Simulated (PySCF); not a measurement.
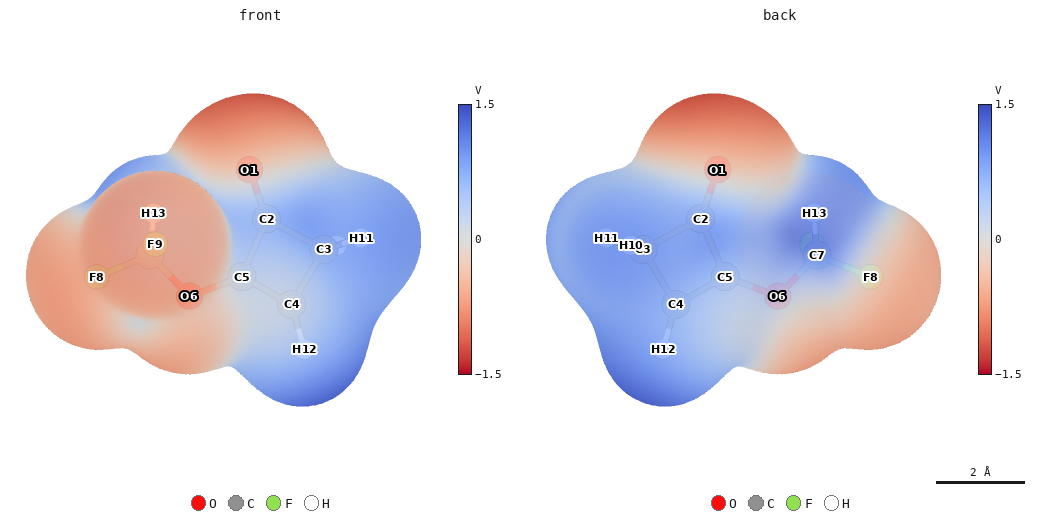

Figure. C$_{5}$H$_{4}$F$_{2}$O$_{2}$ (SMILES O=C1CC=C1OC(F)F). The molecular electrostatic potential painted on the density surface at 0.001 e/bohr³, seen from the front and from behind; the colour scale runs from red (negative) to blue (positive).

Geometry: GFN2-xTB, NEB image 0 of 0 to 8.

Theory: PBE0/pcSseg-1, SCF density, gas phase, non-relativistic in PySCF 2.14.0.

```yaml
atoms:
  - { symbol: O, position_ang: [0.1400, 2.0293, 0.2469] }
  - { symbol: C, position_ang: [0.6134, 0.9404, 0.1119] }
  - { symbol: C, position_ang: [2.0406, 0.3600, 0.0920] }
  - { symbol: C, position_ang: [1.3380, -0.9574, -0.1714] }
  - { symbol: C, position_ang: [0.1025, -0.4300, -0.1380] }
  - { symbol: O, position_ang: [-1.1334, -0.9791, -0.3043] }
  - { symbol: C, position_ang: [-2.2044, -0.1759, -0.0492] }
  - { symbol: F, position_ang: [-3.2306, -0.6058, -0.7939] }
  - { symbol: F, position_ang: [-2.5925, -0.3043, 1.2409] }
  - { symbol: H, position_ang: [2.6708, 0.7382, -0.7112] }
  - { symbol: H, position_ang: [2.5739, 0.4362, 1.0381] }
  - { symbol: H, position_ang: [1.7164, -1.9476, -0.3317] }
  - { symbol: H, position_ang: [-2.0392, 0.8965, -0.2477] }
```

Question: Which sites attract a positive test charge, and which a negative one?

Answer: A positive charge is drawn to the negative regions and a negative charge to the positive ones. The most negative region (about −1.2 V) lies over O1, the most positive (about +1.3 V) over H12. O1 is a likely acceptor of a hydrogen bond.

Question: What dipole moment does the calculation give?

Answer: Its dipole moment is 3.44 D.

Timing: the PBE0/pcSseg-1 NMR shielding run behind this (13 atoms in its input) took 25 s of wall time on one thread of Arm Neoverse V1, with a peak memory of 0.77 GiB. The host was shared with other jobs, which can slow a run.
